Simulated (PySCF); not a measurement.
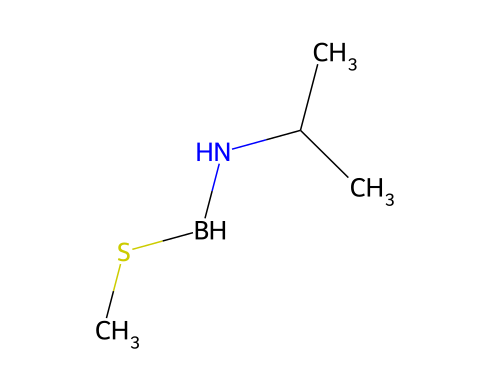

2D structure.

> Write the SMILES.

CSBNC(C)C

> What is the molecular formula?

C4H12BNS.

The parts below concern this one geometry. Atoms keep their numbers from picture to picture. The computed structure is the end point of a GFN2-xTB optimisation. No frequency run is at hand to confirm it as a minimum.

Shape

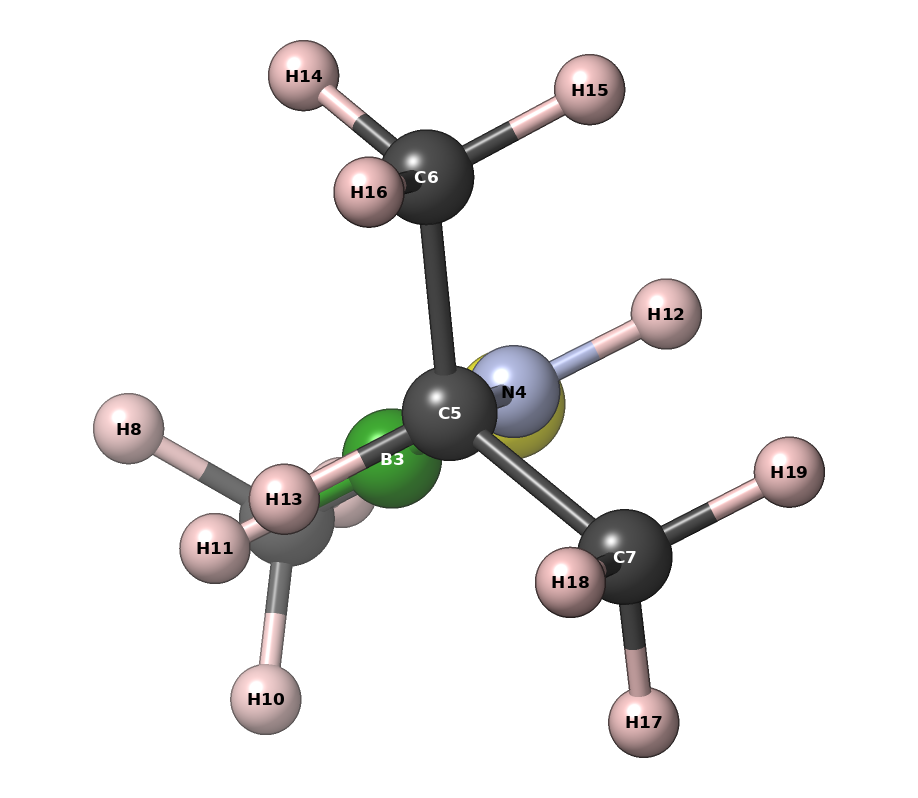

N4 lies behind C5. The molecule seen a little off the C5–N4 bond, C5 in front. Depth is shown by fading: the farther an atom, the more it takes the colour of the background. No frequency run is at hand to confirm it as a minimum.

> What is the torsion angle C6–C5–N4–B3? The sign is positive where the front bond must turn clockwise to cover the back bond.

−117°, anticlinal.

NMR shielding

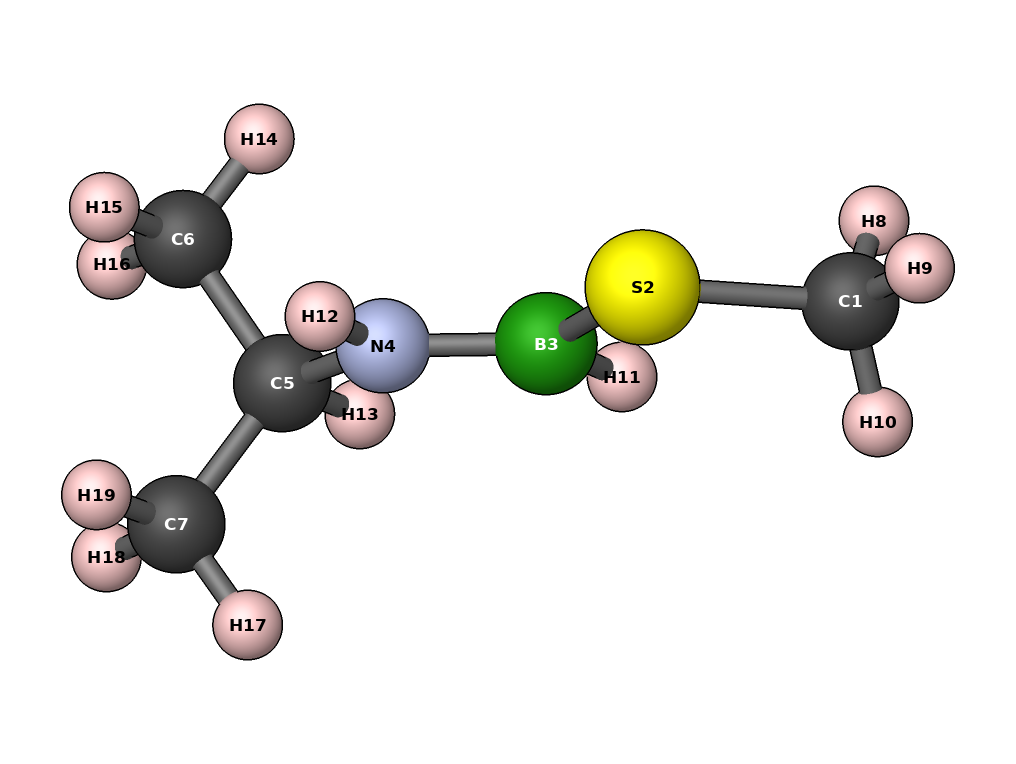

No frequency run is at hand to confirm it as a minimum. Properties computed with GIAO PBE0/pcSseg-1 NMR shielding, non-relativistic, gas phase (PySCF 2.14.0). Principal shieldings σ11 ≤ σ22 ≤ σ33, span Ω = σ33 − σ11, skew κ = 3(σiso − σ22)/Ω.

Give the shielding tensors of the S atoms.

```
atom    σ11    σ22    σ33   σiso      Ω      κ
  S2  475.7  583.4  686.7  581.9  211.1  −0.02
```

Shieldings and span in ppm.

Bond orders

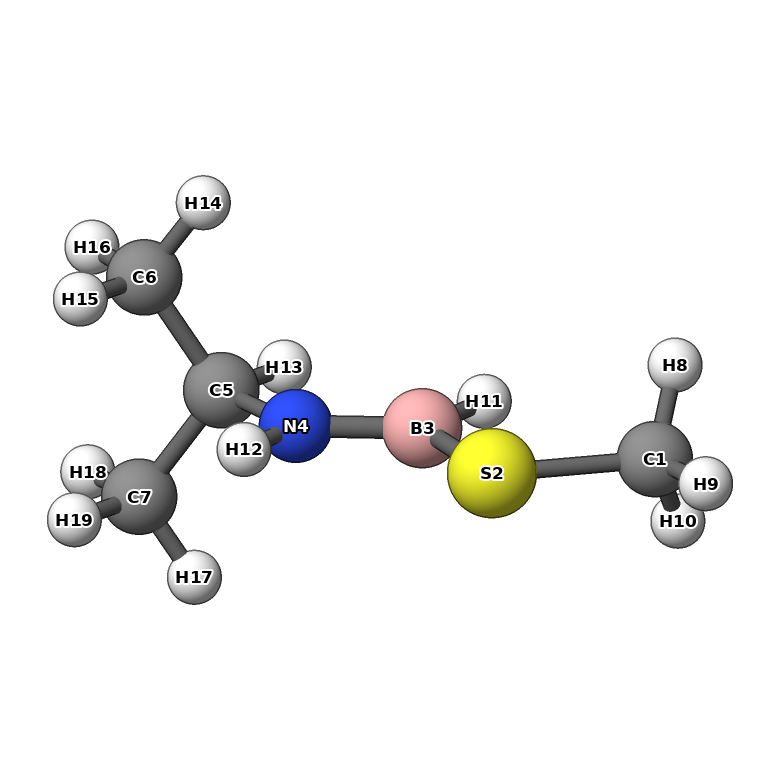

The thickness of each stick grows with its Mayer bond order. No frequency run is at hand to confirm it as a minimum. Computed with PBE0/pcSseg-1 (PySCF 2.14.0).

> Which bond between heavy atoms has the highest Mayer bond order?

B3–N4, 1.32, at a length of 1.381 Å.

> Which bond between heavy atoms has the lowest Mayer bond order?

N4–C5, 0.92, at 1.449 Å.

List the Mayer bond orders of C1–S2, S2–B3, B3–N4, N4–C5, C5–C6, C5–C7 (bonds between heavy atoms, one of each equivalent set). Atoms whose distances differ by more than 0.02 Å in this geometry are listed apart.

```json
{"bond": "C1–S2", "Mayer order": "1.00", "length (Å)": "1.826"}
{"bond": "S2–B3", "Mayer order": "1.08", "length (Å)": "1.806"}
{"bond": "B3–N4", "Mayer order": "1.32", "length (Å)": "1.381"}
{"bond": "N4–C5", "Mayer order": "0.92", "length (Å)": "1.449"}
{"bond": "C5–C6", "Mayer order": "1.03", "length (Å)": "1.530"}
{"bond": "C5–C7", "Mayer order": "1.03", "length (Å)": "1.530"}
```

Polarisability

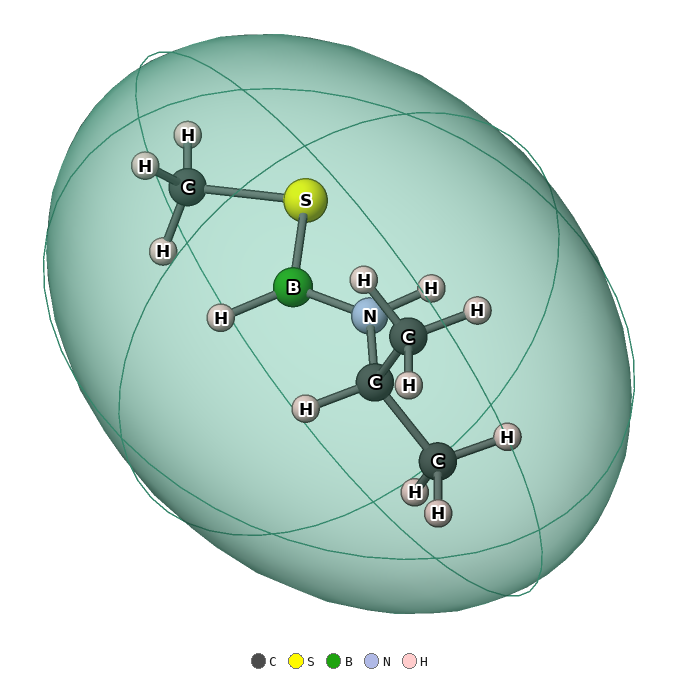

The ellipsoid shows the static dipole polarisability: its half-axes are proportional to the principal values. No frequency run is at hand to confirm it as a minimum. Method: PBE0/def2-SVPD (PySCF 2.14.0).

> Give the principal values, the mean and the anisotropy.

Principal values 80.1, 83.5, 125.8 bohr³; mean 96.5 bohr³ (14.30 Å³); anisotropy 44.2 bohr³, so the longest axis is 1.57 times the shortest.

Excitation

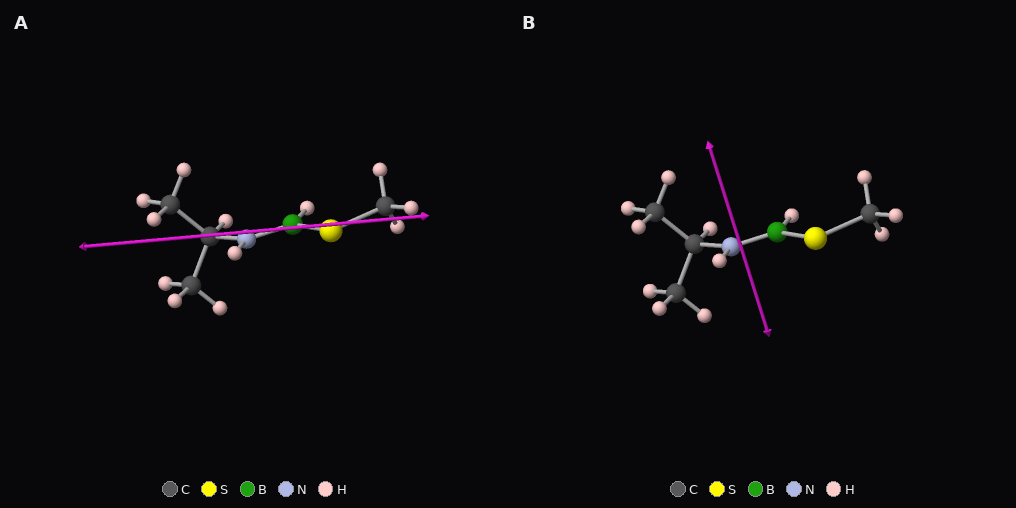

The double arrows show the directions of two transition dipoles from the ground state (lengths mean nothing). No frequency run is at hand to confirm it as a minimum. Method: TDDFT PBE0/def2-SVPD, vertical, gas phase, core orbitals frozen in the response (PySCF 2.14.0).

> One belongs to singlet state 2 and one to singlet state 4. Which is which?

A: state 2, 5.88 eV (211 nm), oscillator strength 0.23, mainly HOMO → LUMO (weight 0.94).
B: state 4, 6.51 eV (190 nm), oscillator strength 0.017, mainly HOMO → LUMO+3 (weight 0.90).

The geometry is semi-empirical. Around B such bond lengths and angles can be off by a tenth of an ångström or more and by several degrees, and values that hang on the shape move with them.

Wall times with 19 atoms in the input: PBE0/pcSseg-1 NMR shielding, 25 s; TDDFT PBE0/def2-SVPD, 34 s. They ran on one thread of Intel Xeon 6975P-C. This isn't a like-for-like benchmark. The hosts were shared with other jobs, which can slow a run.
